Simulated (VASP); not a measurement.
# bismuthene: electron bands

Bismuthene, with a = 4.276 Å in the plane. The bands below were computed with PBE in VASP (a plane-wave cutoff of 350 eV and 9 × 9 × 1 k-points). Dots are the computed points. Zero is the top of the valence band.

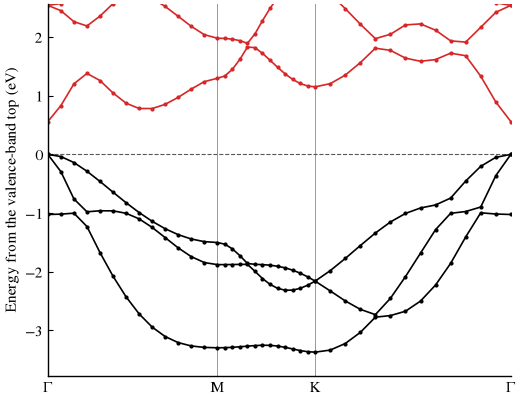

Both band edges lie at Γ on this path. The smallest gap on the path, 0.56 eV, is a vertical one to within 0.01 eV. The uppermost set of filled bands, three in number, spans 3.4 eV on these lines. Spin–orbit coupling is left out.

```
point  highest filled (eV)  lowest empty (eV)  difference (eV)
    Γ                 0.00               0.56             0.56
    M                −1.50               1.30             2.80
    K                −2.16               1.15             3.31
```

Run time: 28 s on 4 MPI ranks of AMD EPYC 7R43 (Zen 3), shared host (VASP, SCF and bands, PBE+D3(BJ), Bi, 2 atoms, k-mesh 9×9×1, cutoff 350 eV).
